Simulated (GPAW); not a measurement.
# Run report: AlH3S2O, solvation calculation (part 1 of 2)

The run: solvation calculation of AlH3S2O. Method and program: AM05/szp(dzp), RKS, scalar-relativistic datasets, continuum, electrostatics alone, water's cavity solvent dichloromethane (GPAW 26.7.0).

The geometry comes from this level: PBE0-D4/def2-TZVP. Figures and captions count atoms from 1; the log counts them from 0 in places.

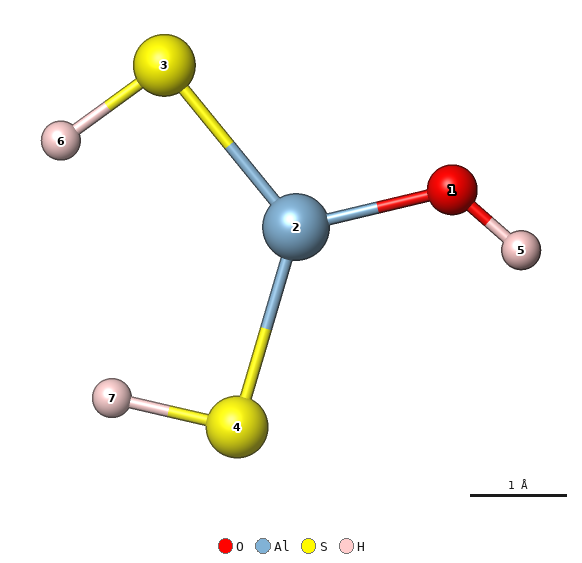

*The input geometry (ball-and-stick view, seen on its broad side; atoms are numbered from 1 in the order of the input). Sticks mark near contacts.*

**Input (solv.py)**
```python
import numpy as np
from ase.io import read
from ase.units import Debye, kcal, mol
from gpaw import GPAW, setup_paths
from gpaw.atom.configurations import parameters
from gpaw.atom.generator import Generator
from gpaw.solvation import EffectivePotentialCavity, GradientSurface, LinearDielectric, Power12Potential, SolvationGPAW
from gpaw.utilities.adjust_cell import adjust_cell

atoms = read("gs.xyz")
adjust_cell(atoms, 4.5, h=0.22)

for symbol in ["Al", "H", "O", "S"]:
    Generator(symbol, xcname="AM05", scalarrel=True, nofiles=True, txt=None).run(**parameters[symbol])
setup_paths.insert(0, ".")

calculator = GPAW(mode="lcao",
                  maxiter=100,
                  basis="szp(dzp)",
                  xc="AM05",
                  h=0.22,
                  legacy_gpaw=True,
                  txt="-")
atoms.calc = calculator
e_gas = atoms.get_potential_energy()
mu_gas = np.linalg.norm(atoms.get_dipole_moment()) / Debye

# Dielectric constant of dichloromethane; cavity of the water model, electrostatics alone
solvent = dict(cavity=EffectivePotentialCavity(effective_potential=Power12Potential(atomic_radii={"H": 1.09}, u0=0.18),
                                               temperature=298.15, surface_calculator=GradientSurface()),
               dielectric=LinearDielectric(epsinf=8.93),
               interactions=[])
calculator = SolvationGPAW(mode="lcao",
                           maxiter=100,
                           xc="AM05",
                           basis="szp(dzp)",
                           h=0.22,
                           txt="-",
                           **solvent)
atoms.calc = calculator
e_sol = atoms.get_potential_energy()
mu_sol = np.linalg.norm(atoms.get_dipole_moment()) / Debye
dg = (e_sol - e_gas) / (kcal / mol)
print(f"Electrostatic solvation energy = {dg:.2f} kcal/mol")
print(f'Dipole {mu_gas:.3f} D in gas, {mu_sol:.3f} D in solution')
```

**File gs.xyz**
```
7

O     -1.985100     0.181200     0.466200
Al    -0.338900     0.027200     0.141900
S      0.965600     0.014800     1.879700
S      0.363100    -0.144100    -1.916700
H     -2.678100     0.202700    -0.190400
H      2.078300    -0.118200     1.138300
H      1.656500    -0.231700    -1.564700
```

Command:
```bash
OMP_NUM_THREADS=1 python solv.py
```

**Output**
```
___ ___ ___ _ _ _
 |   |   |_  | | | |
 | | | | | . | | | |
 |__ |  _|___|_____|  26.7.0
 |___|_|

units:  Angstrom and eV
cores:  1
OpenMP: False

Versions:
  Python: 3.12.14
  ASE:    3.29.0
  Numpy:  2.5.5
  Scipy:  1.18.1
  Libxc:  7.0.0

        _gpaw.cpython-312-aarch64-linux-gnu.so

Input parameters:
  basis: szp(dzp)
  h: 0.22
  maxiter: 100
  mode: lcao
  xc: AM05

System changes: positions, numbers, cell, pbc, initial_charges, initial_magmoms

Initialize ...

species:
  O:
    name:    Oxygen
    Z:       8.0
    valence: 6
    core:    2
    charge:  0.0  # [|e|]
    file:    O.AM05
    compensation charges:
      type: gauss
      rc: 0.21  # [Å]
      lmax: 2
    cutoffs:
      filter: 1.17  # [Å]
      core: 0.83  # [Å]
    projectors
    | kind |    occ | energy [eV] | rcut [Å] |
    |------|--------|-------------|----------|
    |   2s |  2.000 |     -23.729 |    0.688 |
    |   2p |  4.000 |      -8.955 |    0.598 |
    |    s |        |       3.482 |    0.688 |
    |    p |        |      18.256 |    0.598 |
    |    d |        |       0.000 |    0.619 |

    LCAO basis set for O:
      Name: szp(dzp)
      File: O.dzp.basis.gz
      Number of radial functions: 3
      Number of spherical harmonics: 9
        l=0, rc=4.3438 Bohr: 2s-sz confined orbital
        l=1, rc=5.3906 Bohr: 2p-sz confined orbital
        l=2, rc=5.3906 Bohr: d-type Gaussian polarization
      Number of RI-basis functions 0

  Al:
    name:    Aluminium
    Z:       13.0
    valence: 3
    core:    10
    charge:  0.0  # [|e|]
    file:    Al.AM05
    compensation charges:
      type: gauss
      rc: 0.34  # [Å]
      lmax: 2
    cutoffs:
      filter: 1.91  # [Å]
      core: 2.36  # [Å]
    projectors
    | kind |    occ | energy [eV] | rcut [Å] |
    |------|--------|-------------|----------|
    |   3s |  2.000 |      -7.679 |    1.085 |
    |   3p |  1.000 |      -2.667 |    1.085 |
    |    s |        |      19.533 |    1.085 |
    |    p |        |      24.545 |    1.085 |
    |    d |        |       0.000 |    1.085 |

    LCAO basis set for Al:
      Name: szp(dzp)
      File: Al.dzp.basis.gz
      Number of radial functions: 3
      Number of spherical harmonics: 9
        l=0, rc=7.8750 Bohr: 3s-sz confined orbital
        l=1, rc=10.4219 Bohr: 3p-sz confined orbital
        l=2, rc=10.4219 Bohr: d-type Gaussian polarization
      Number of RI-basis functions 0

  S:
    name:    Sulfur
    Z:       16.0
    valence: 6
    core:    10
    charge:  0.0  # [|e|]
    file:    S.AM05
    compensation charges:
      type: gauss
      rc: 0.24  # [Å]
      lmax: 2
    cutoffs:
      filter: 1.77  # [Å]
      core: 1.66  # [Å]
    projectors
    | kind |    occ | energy [eV] | rcut [Å] |
    |------|--------|-------------|----------|
    |   3s |  2.000 |     -17.141 |    0.974 |
    |   3p |  4.000 |      -6.951 |    0.979 |
    |    s |        |      10.071 |    0.974 |
    |    p |        |      20.260 |    0.979 |
    |    d |        |       0.000 |    0.900 |

    LCAO basis set for S:
      Name: szp(dzp)
      File: S.dzp.basis.gz
      Number of radial functions: 3
      Number of spherical harmonics: 9
        l=0, rc=5.5156 Bohr: 3s-sz confined orbital
        l=1, rc=6.9375 Bohr: 3p-sz confined orbital
        l=2, rc=6.9375 Bohr: d-type Gaussian polarization
      Number of RI-basis functions 0

  H:
    name:    Hydrogen
    Z:       1.0
    valence: 1
    core:    0
    charge:  0.0  # [|e|]
    file:    H.AM05
    compensation charges:
      type: gauss
      rc: 0.15  # [Å]
      lmax: 2
    cutoffs:
      filter: 0.85  # [Å]
      core: 0.53  # [Å]
    projectors
    | kind |    occ | energy [eV] | rcut [Å] |
    |------|--------|-------------|----------|
    |   1s |  1.000 |      -6.332 |    0.476 |
    |    s |        |      20.879 |    0.476 |
    |    p |        |       0.000 |    0.476 |

    LCAO basis set for H:
      Name: szp(dzp)
      File: H.dzp.basis.gz
      Number of radial functions: 2
      Number of spherical harmonics: 4
        l=0, rc=6.4219 Bohr: 1s-sz confined orbital
        l=1, rc=6.4219 Bohr: p-type Gaussian polarization
      Number of RI-basis functions 0

Reference energy: -30304.282065  # eV

Spin-paired calculation

Convergence criteria:
 Maximum [total energy] change in last 3 cyles: 0.0005 eV / valence electron
 Maximum integral of absolute [dens]ity change: 0.0001 electrons / valence electron
 Maximum integral of absolute [eigenst]ate change: 4e-08 eV^2 / valence electron
 Maximum number of scf [iter]ations: 100
 (Square brackets indicate name in SCF output, whereas a 'c' in
 the SCF output indicates the quantity has converged.)

Symmetries present (total): 1

  ( 1  0  0)
  ( 0  1  0)
  ( 0  0  1)

1 k-point (Gamma)
1 k-point in the irreducible part of the Brillouin zone
       k-points in crystal coordinates                weights
   0:     0.00000000    0.00000000    0.00000000          1/1

Wave functions: LCAO
  Diagonalizer: Serial LAPACK
  Atomic Correction: dense with blas
  Data-type: float

Occupation numbers: # Zero width

Eigensolver
   LCAO using direct dense diagonalizer

Densities:
  Coarse grid: 64*44*60 grid
  Fine grid: 128*88*120 grid
  Total Charge: 0.000000

Density mixing:
  Method: separate
  Backend: msr1
  Linear mixing parameter: 0.05
  old densities: 10
  Width of damping distribution: 1.1
  Damping of long wavelength oscillations: 1  # (no daming)

Hamiltonian:
  XC and Coulomb potentials evaluated on a 128*88*120 grid
  Using the AM05 Exchange-Correlation functional
  Interpolation: tri-quintic (5. degree polynomial)
  Poisson solver: FastPoissonSolver using
    Stencil: 6*3+1=19 point O(h^6) finite-difference Laplacian
    FFT axes: []
    FST axes: [np.int64(1), np.int64(2), np.int64(0)]

XC parameters: AM05 with 2 nearest neighbor stencil

Memory estimate:
  Process memory now: 255.41 MiB
  Calculator: 94.19 MiB
    Density: 63.57 MiB
      Arrays: 32.53 MiB
      Localized functions: 6.64 MiB
      Mixer: 24.39 MiB
    Hamiltonian: 21.80 MiB
      Arrays: 21.28 MiB
      XC: 0.00 MiB
      Poisson: 0.00 MiB
      vbar: 0.52 MiB
    Wavefunctions: 8.82 MiB
      C [qnM]: 0.01 MiB
      S, T [2 x qmm]: 0.04 MiB
      P [aqMi]: 0.00 MiB
      BasisFunctions: 8.78 MiB
      Eigensolver: 0.00 MiB

Total number of cores used: 1

Number of atoms: 7
Number of atomic orbitals: 48
Number of bands in calculation: 19
Number of valence electrons: 24
Bands to converge: occupied

... initialized

Initializing position-dependent things.

Density initialized from atomic densities
       .----------------------------------.
      /|                                  |
     / |                                  |
    /  |                                  |
   /   |                                  |
  /    |                                  |
 *     |                                  |
 |     |                                  |
 |     |                                  |
 |     |                 S                |
 |     |         O         H              |
 |     |        H    Al                   |
 |     |                                  |
 |     |               S  H               |
 |     |                                  |
 |     |                                  |
 |     .----------------------------------.
 |    /                                  /
 |   /                                  /
 |  /                                  /
 | /                                  /
 |/                                  /
 *----------------------------------*

Atomic positions and initial magnetic moments

Positions:
   0 O      5.354800    5.035700    7.084700    ( 0.0000,  0.0000,  0.0000)
   1 Al     7.001000    4.881700    6.760400    ( 0.0000,  0.0000,  0.0000)
   2 S      8.305500    4.869300    8.498200    ( 0.0000,  0.0000,  0.0000)
   3 S      7.703000    4.710400    4.701800    ( 0.0000,  0.0000,  0.0000)
   4 H      4.661800    5.057200    6.428100    ( 0.0000,  0.0000,  0.0000)
   5 H      9.418200    4.736300    7.756800    ( 0.0000,  0.0000,  0.0000)
   6 H      8.996400    4.622800    5.053800    ( 0.0000,  0.0000,  0.0000)

Unit cell:
           periodic     x           y           z      points  spacing
  1. axis:    no    14.080000    0.000000    0.000000    64     0.2200
  2. axis:    no     0.000000    9.680000    0.000000    44     0.2200
  3. axis:    no     0.000000    0.000000   13.200000    60     0.2200

  Lengths:  14.080000   9.680000  13.200000
  Angles:   90.000000  90.000000  90.000000

Effective grid spacing dv^(1/3) = 0.2200

iter:   1 00:00:01   -29.053926        c
iter:   2 00:00:02   -28.648867        c -0.84
iter:   3 00:00:02   -27.293842        c -0.87
iter:   4 00:00:03   -27.252639        c -1.40
iter:   5 00:00:04   -27.246186        c -1.70
iter:   6 00:00:04   -27.244834c       c -2.43
iter:   7 00:00:05   -27.244682c       c -2.92
iter:   8 00:00:06   -27.244655c       c -3.39
iter:   9 00:00:06   -27.244652c       c -3.90
iter:  10 00:00:07   -27.244652c       c -4.81c

Converged after 10 iterations.

Dipole moment: (-0.053643, -0.005136, -0.177734) |e|*Ang

Energy contributions relative to reference atoms: (reference = -30304.282065)

Kinetic:        +33.441896
Potential:      -32.724495
External:        +0.000000
XC:             -28.660767
Entropy (-ST):   +0.000000
Local:           +0.698714
SIC:             +0.000000
--------------------------
Free energy:    -27.244652
Extrapolated:   -27.244652

 Band  Eigenvalues  Occupancy
    0    -24.53603    2.00000
    1    -18.43180    2.00000
    2    -18.10525    2.00000
    3    -12.91046    2.00000
    4    -10.65081    2.00000
    5    -10.30482    2.00000
    6     -9.14479    2.00000
    7     -8.07640    2.00000
    8     -7.99083    2.00000
    9     -7.37294    2.00000
   10     -6.75964    2.00000
   11     -6.39420    2.00000
   12     -0.89384    0.00000
   13     -0.85514    0.00000
   14     -0.22008    0.00000
   15      0.72376    0.00000
   16      1.25317    0.00000
   17      3.10193    0.00000
   18      4.27225    0.00000

Fermi level: -3.64402

Gap: 5.500 eV
Transition (v -> c):
  (s=0, k=0, n=11, [0.00, 0.00, 0.00]) -> (s=0, k=0, n=12, [0.00, 0.00, 0.00])
No difference between direct/indirect transitions

  ___ ___ ___ _ _ _
 |   |   |_  | | | |
 | | | | | . | | | |
 |__ |  _|___|_____|  26.7.0
 |___|_|

units:  Angstrom and eV
cores:  1
OpenMP: False

Versions:
  Python: 3.12.14
  ASE:    3.29.0
  Numpy:  2.5.5
  Scipy:  1.18.1
  Libxc:  7.0.0

        _gpaw.cpython-312-aarch64-linux-gnu.so

Input parameters:
  basis: szp(dzp)
  h: 0.22
  maxiter: 100
  mode: lcao
  xc: AM05

Implicit solvation parameters:
Cavity:  EffectivePotentialCavity
  Surface Calculator: GradientSurface with 3 nn
  Volume Calculator: None
  EffectivePotentialCavity
    Potential: Power12Potential
      u0: 0.18eV
      pbc_cutoff: 1e-06
      tiny: 1e-10
    temperature: 298.15K
Dielectric:
  Type: LinearDielectric
  Solvent dielectric constant: 8.93

Timing:                              incl.     excl.
```

The GPAW run behind this (7 atoms in its input) took 28 s of wall time on one thread of Arm Neoverse V2. The host was shared with other jobs.
